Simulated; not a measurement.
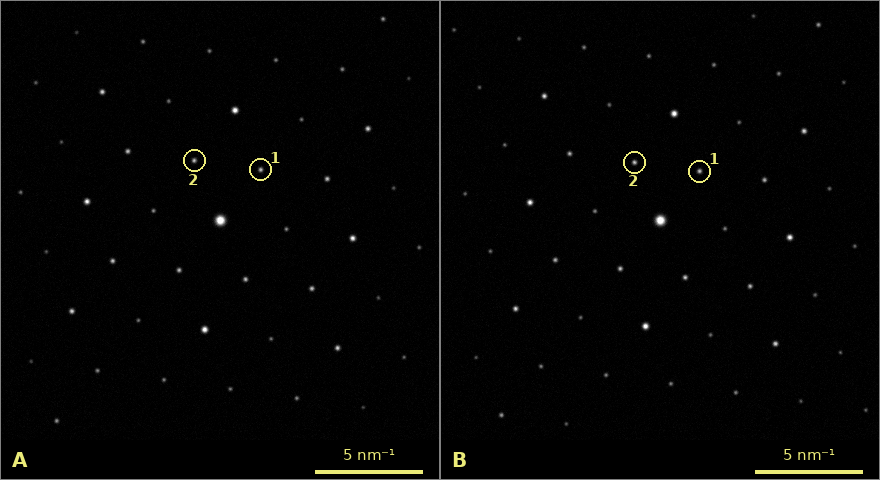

Kinematic electron diffraction patterns (300 kV, B = 0.5 Å², same scale) along [010] of the run's own cell, for the start and the end of one relaxation of NaYbS2 with the program, DFT PBE, scalar-relativistic, plane waves, PAW. k mesh 10×10×10. The start is a known structure type, and the relaxation ends in the nearest stationary point of its symmetry, not necessarily the ground state. Spot 1 is -1 0 0 and spot 2 is 0 0 1 in both.

Start structure:

```
CELL_PARAMETERS angstrom
1.92098 1.10908 6.97391
-1.92098 1.10908 6.97391
0.00000 -2.21816 6.97391
ATOMIC_POSITIONS crystal
Na 0.50000 0.50000 0.50000
Yb 0.00000 0.00000 0.00000
S 0.26670 0.26670 0.26670
S 0.73330 0.73330 0.73330
```

> Which pattern belongs to the start structure, and which to the relaxed one?

A is the start: its cell gives d(1) = 3.286 Å, d(2) = 3.286 Å and an angle of 62.4°. B is the relaxed structure, with d(1) = 3.383 Å (+3.0 %), d(2) = 3.383 Å (+3.0 %) and 62.8°.

> What did the relaxation do to the structure and the energy?

The volume changed by +1.1 % to 22.54 Å³ an atom; with the mean shift removed, the atoms moved by up to 0.16 Å relative to the cell (S most); the space group stayed R-3m (No. 166); the free energy fell by 72 meV an atom. Relaxed cell: a = 7.008 Å, b = 7.008 Å, c = 7.008 Å, α = 32.86°, β = 32.86°, γ = 32.86°.

Timing: the PBE cell relaxation behind this (4 atoms in its input) needed 2.7 min on 2 threads of Arm Neoverse V2, with a peak memory of 0.7 GiB. Command: `dft run input.yaml --threads 2 --pin off --max-ram 2662MiB --backend cpu --events-out ev --progress --plain --runs-dir out`. The host was shared, so the time is rough. The program was a development build.
